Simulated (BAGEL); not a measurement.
# C4H6 (SMILES [CH2]C([CH2])=C): ROHF/6-31G(d) (density fitting with qzvpp-jkfit, spherical functions)

What is the energy change on altering one bond length of C4H6 at ROHF/6-31G* (density fitting with qzvpp-jkfit, spherical functions)? 

The calculation is run with BAGEL 1.2.2.

5 further runs of the same task are left out: 3 that didn't finish, 2 set aside as unsound or not needed. Runs told in other sessions of the task aren't counted.

## 1. Starting point

C4H6 has 10 atoms, charge 0, and is taken as a triplet. As SMILES, `[CH2]C([CH2])=C`. The shape is that of a GFN2-xTB optimisation.

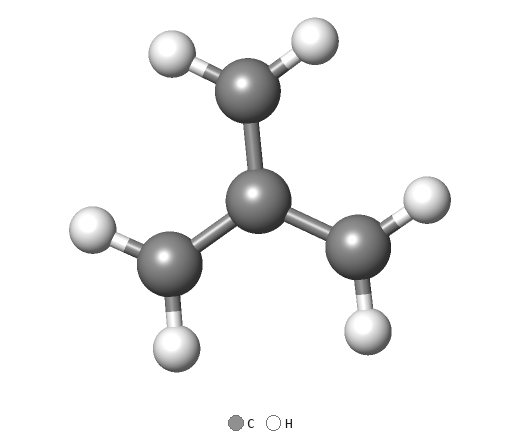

The structure, seen from a chosen angle (carbon grey, hydrogen white).

## 2. A single-point energy at ROHF/6-31G(d) (density fitting with qzvpp-jkfit, spherical functions)

Contents of input.json:

```json
{ "bagel": [

{
  "title": "molecule",
  "basis": "6-31gs.json",
  "df_basis": "qzvpp-jkfit",
  "angstrom": "true",
  "geometry": [
    { "atom": "C", "xyz": [      -0.561420,       0.774400,      -1.024490 ] },
    { "atom": "C", "xyz": [       0.000480,      -0.000760,      -0.000580 ] },
    { "atom": "C", "xyz": [      -0.628210,      -1.185750,       0.406860 ] },
    { "atom": "C", "xyz": [       1.190500,       0.409810,       0.616580 ] },
    { "atom": "H", "xyz": [      -0.094210,       1.686090,      -1.347930 ] },
    { "atom": "H", "xyz": [      -1.472530,       0.476420,      -1.508640 ] },
    { "atom": "H", "xyz": [      -1.540860,      -1.513330,      -0.053850 ] },
    { "atom": "H", "xyz": [      -0.213570,      -1.790750,       1.191860 ] },
    { "atom": "H", "xyz": [       1.684970,       1.314790,       0.317120 ] },
    { "atom": "H", "xyz": [       1.634850,      -0.170920,       1.403060 ] }
  ]
},

{ "title": "rohf", "nopen": 2 },

{ "title": "print", "file": "orbitals.molden", "orbitals": "true" }

]}
```

The basis set 6-31G* is read from a file made from the Basis Set Exchange's data (not shown).

The run is started by

```console
$ BAGEL_NUM_THREADS=1 BAGEL input.json > input.out
```

Log:

```text
* using 1 threads per process

  ===============================================================
  ===============================================================

  *** Geometry ***

  { "atom" : "C", "xyz" : [     -1.060930,      1.463404,     -1.936006 ] },
  { "atom" : "C", "xyz" : [      0.000907,     -0.001436,     -0.001096 ] },
  { "atom" : "C", "xyz" : [     -1.187145,     -2.240743,      0.768854 ] },
  { "atom" : "C", "xyz" : [      2.249719,      0.774429,      1.165167 ] },
  { "atom" : "H", "xyz" : [     -0.178031,      3.186248,     -2.547219 ] },
  { "atom" : "H", "xyz" : [     -2.782678,      0.900303,     -2.850916 ] },
  { "atom" : "H", "xyz" : [     -2.911803,     -2.859779,     -0.101762 ] },
  { "atom" : "H", "xyz" : [     -0.403589,     -3.384027,      2.252289 ] },
  { "atom" : "H", "xyz" : [      3.184132,      2.484593,      0.599270 ] },
  { "atom" : "H", "xyz" : [      3.089419,     -0.322992,      2.651399 ] },

  Number of auxiliary basis functions:      408

  Since a DF basis is specified, we compute 2- and 3-index integrals:
    o Being stored without compression. Storage requirement is 0.015 GB

  Number of basis functions:       68
  Number of electrons      :       30

    * METHOD: MOLECULE                             0.13

  *** Open-shell HF ***

  === Nuclear Repulsion ===
   106.2997310450

      * DIIS with orbital gradients will be used.

  === ROHF iteration (6-31gs.json) ===
      0       -154.77791675          0.02978125           0.05
      1       -154.85656005          0.00828772           0.05
      2       -154.86325218          0.00322069           0.05
      3       -154.86393978          0.00082813           0.05
      4       -154.86403844          0.00013860           0.05
      5       -154.86404014          0.00001211           0.05
      6       -154.86403995          0.00000211           0.05
      7       -154.86404018          0.00000075           0.05
      8       -154.86404021          0.00000040           0.05
      9       -154.86404022          0.00000028           0.06
     10       -154.86404022          0.00000013           0.05
     11       -154.86404022          0.00000007           0.05
     12       -154.86404022          0.00000003           0.05
     13       -154.86404022          0.00000001           0.07
    * SCF iteration converged.

    * S^2 (ROHF) is 2.0000

    * Permanent dipole moment:
           (    0.001040,    -0.000885,    -0.001352) a.u.

    * METHOD: ROHF                                 0.83

    * METHOD: PRINT                                0.01

  ===============================================================
```

Run time: 1.2 s. Hardware: 1 thread of Arm Neoverse V2, shared host; peak memory 0.083 GiB.

## 3. The distorted shape

Contents of calc.json:

```json
{ "bagel" : [

{
  "title" : "molecule",
  "basis" : "6-31gs.json",
  "df_basis" : "qzvpp-jkfit",
  "angstrom" : true,
  "geometry" : [
    { "atom" : "C", "xyz" : [   -0.631492,    0.637665,   -0.975981 ] },
    { "atom" : "C", "xyz" : [   -0.069592,   -0.137495,    0.047929 ] },
    { "atom" : "C", "xyz" : [   -0.698282,   -1.322485,    0.455369 ] },
    { "atom" : "C", "xyz" : [    1.120428,    0.273075,    0.665089 ] },
    { "atom" : "H", "xyz" : [   -0.094210,    1.686090,   -1.347930 ] },
    { "atom" : "H", "xyz" : [   -1.542602,    0.339685,   -1.460131 ] },
    { "atom" : "H", "xyz" : [   -1.610932,   -1.650065,   -0.005341 ] },
    { "atom" : "H", "xyz" : [   -0.283642,   -1.927485,    1.240369 ] },
    { "atom" : "H", "xyz" : [    1.614898,    1.178055,    0.365629 ] },
    { "atom" : "H", "xyz" : [    1.564778,   -0.307655,    1.451569 ] }
  ]
},
{
  "title" : "rohf",
  "nopen" : 2
},
{
  "title" : "print",
  "file" : "orbitals.molden",
  "orbitals" : true
}

]}
```

The basis set 6-31G* is read from a file made from the Basis Set Exchange's data (not shown).

The run is started by

```console
$ BAGEL_NUM_THREADS=1 BAGEL calc.json > calc.out
```

Log:

```text
* using 1 threads per process

  ===============================================================
  ===============================================================

  *** Geometry ***

  { "atom" : "C", "xyz" : [     -1.193347,      1.205012,     -1.844337 ] },
  { "atom" : "C", "xyz" : [     -0.131510,     -0.259828,      0.090573 ] },
  { "atom" : "C", "xyz" : [     -1.319562,     -2.499134,      0.860523 ] },
  { "atom" : "C", "xyz" : [      2.117302,      0.516037,      1.256836 ] },
  { "atom" : "H", "xyz" : [     -0.178031,      3.186248,     -2.547219 ] },
  { "atom" : "H", "xyz" : [     -2.915095,      0.641912,     -2.759248 ] },
  { "atom" : "H", "xyz" : [     -3.044220,     -3.118171,     -0.010093 ] },
  { "atom" : "H", "xyz" : [     -0.536006,     -3.642419,      2.343958 ] },
  { "atom" : "H", "xyz" : [      3.051715,      2.226201,      0.690939 ] },
  { "atom" : "H", "xyz" : [      2.957002,     -0.581384,      2.743068 ] },

  Number of auxiliary basis functions:      408

  Since a DF basis is specified, we compute 2- and 3-index integrals:
    o Being stored without compression. Storage requirement is 0.015 GB

  Number of basis functions:       68
  Number of electrons      :       30

    * METHOD: MOLECULE                             0.13

  *** Open-shell HF ***

  === Nuclear Repulsion ===
   105.7234827924

      * DIIS with orbital gradients will be used.

  === ROHF iteration (6-31gs.json) ===
      0       -154.76256407          0.02985537           0.05
      1       -154.84168793          0.00858742           0.06
      2       -154.84881939          0.00347841           0.06
      3       -154.84963731          0.00085569           0.06
      4       -154.84974381          0.00014225           0.06
      5       -154.84974602          0.00001949           0.06
      6       -154.84974578          0.00000688           0.05
      7       -154.84974604          0.00000533           0.05
      8       -154.84974608          0.00000400           0.05
      9       -154.84974609          0.00000257           0.05
     10       -154.84974611          0.00000106           0.05
     11       -154.84974612          0.00000045           0.05
     12       -154.84974613          0.00000017           0.07
     13       -154.84974613          0.00000007           0.06
     14       -154.84974613          0.00000004           0.06
     15       -154.84974613          0.00000002           0.05
     16       -154.84974613          0.00000002           0.05
     17       -154.84974613          0.00000001           0.05
     18       -154.84974613          0.00000001           0.05
    * SCF iteration converged.

    * S^2 (ROHF) is 2.0000

    * Permanent dipole moment:
           (    0.010605,     0.035330,    -0.021297) a.u.

    * METHOD: ROHF                                 1.11

    * METHOD: PRINT                                0.01

  ===============================================================
```

Wall time 1.5 s (1 thread of Arm Neoverse V2, shared host); peak memory 0.083 GiB.

## 4. What came out

At ROHF/6-31G* (density fitting with qzvpp-jkfit, spherical functions):

| quantity | value |
| --- | --- |
| first shape: total energy | -154.86404 Eh |
| first shape: dipole moment | 0.00 D |
| first shape: ⟨S²⟩ | 2.000 |
| distorted shape: total energy | -154.84975 Eh |
| distorted shape: dipole moment | 0.11 D |
| distorted shape: ⟨S²⟩ | 2.000 |
| energy change with the C1–H5 bond stretched from 1.074 to 1.235 Å | 0.389 eV |

What this shows: With the C1–H5 bond stretched from 1.074 to 1.235 Å the energy rises by 0.39 eV (9.0 kcal/mol). The first shape isn't relaxed at this level, so the change isn't measured from a minimum.
